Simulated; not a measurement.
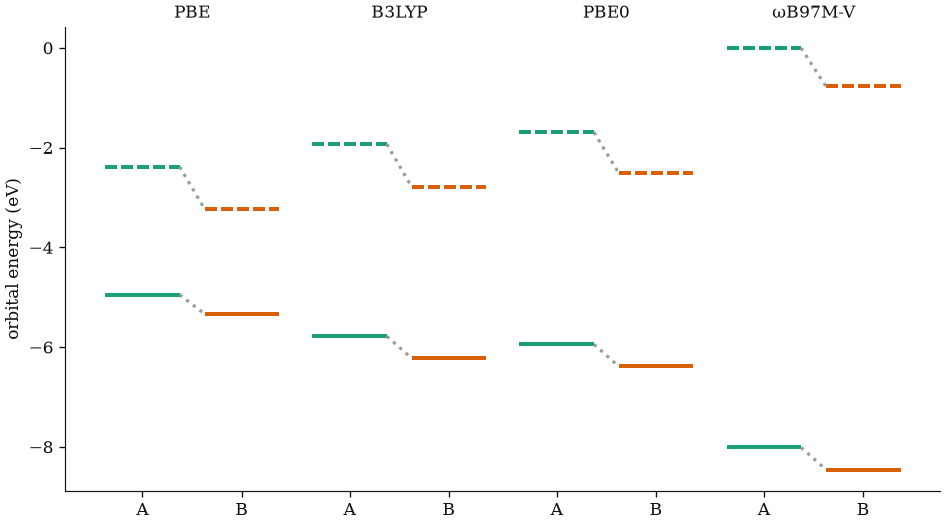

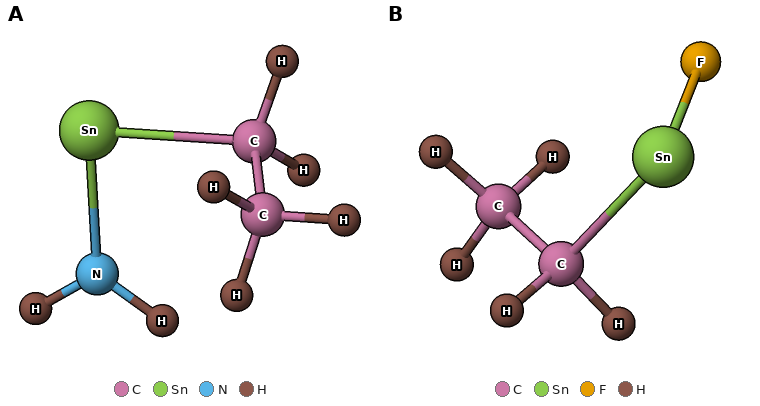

One change: A, C₂H₇NSn (SMILES C[CH2][Sn][NH2]), becomes B, C₂H₅FSn (SMILES C[CH2][Sn][F]). NH₂ on Sn is replaced by F. HOMO (solid) and LUMO (dashed) computed in def2-TZVPP at PBE0-D4/def2-TZVP geometries, both minima by their frequencies, gas phase.

What does the change do to HOMO and LUMO?

PBE: the HOMO falls by 0.39 eV, the LUMO falls by 0.84 eV, and the separation goes from 2.56 to 2.11 eV. B3LYP: the HOMO falls by 0.44 eV, the LUMO falls by 0.86 eV, and the separation goes from 3.85 to 3.43 eV. PBE0: the HOMO falls by 0.44 eV, the LUMO falls by 0.82 eV, and the separation goes from 4.25 to 3.87 eV. ωB97M-V: the HOMO falls by 0.44 eV, the LUMO falls by 0.77 eV, and the separation goes from 8.01 to 7.68 eV.

Do the functionals agree on the effect?

They agree on the direction for both levels; the HOMO shift lies between −0.44 and −0.39 eV and the LUMO shift between −0.86 and −0.77 eV, while the separations themselves differ by up to 5.6 eV between functionals.

Known limits of this run: core potentials past krypton; spin-orbit coupling is left out, and with Sn it can shift these values; one conformer of each flexible molecule.
